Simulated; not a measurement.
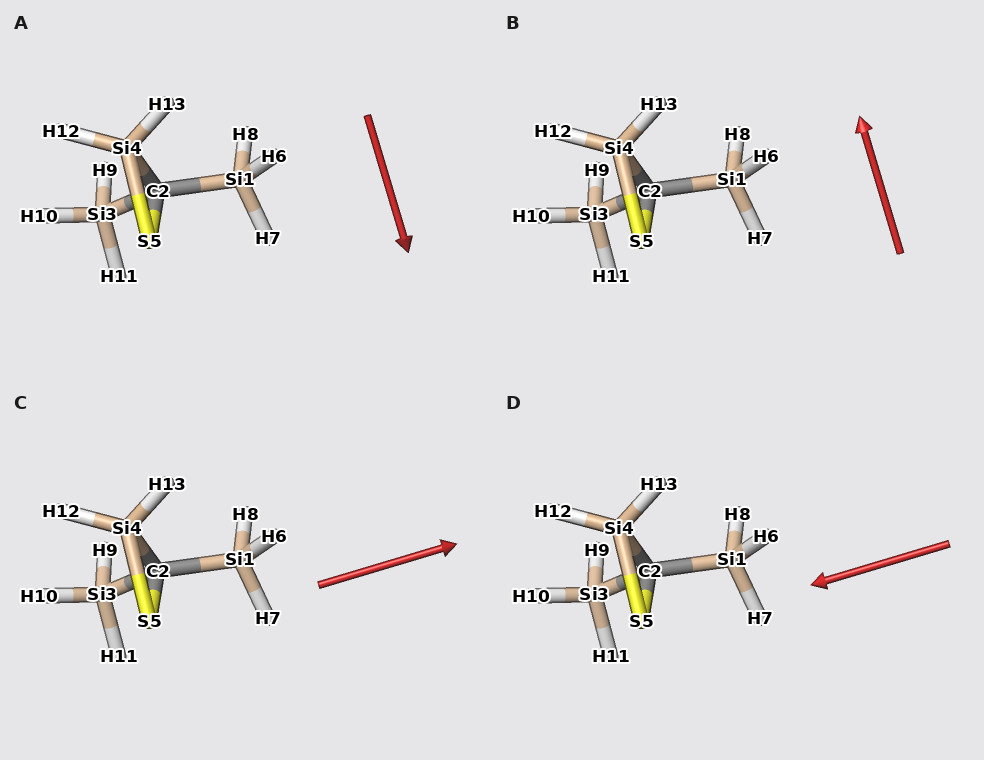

The same molecule four times, each with an arrow. The computed structure is the end point of a PBE0-D4/def2-TZVP optimisation. No frequency run is at hand to confirm it as a minimum. Properties computed with RKS PBE-D4/def2-TZVPP.

### Which arrow points along the dipole moment, from the negative to the positive end?

B. The dipole moment is 1.52 D; it points from the side of H7, H11 to the side of H12, H13 (the outermost atoms at the two ends).

Cost: the PBE-D4/def2-TZVPP single point behind this (13 atoms in its input) took 3.8 s (wall time) on 4 threads of Arm Neoverse V2. The host was shared with other jobs. The program was a development build.
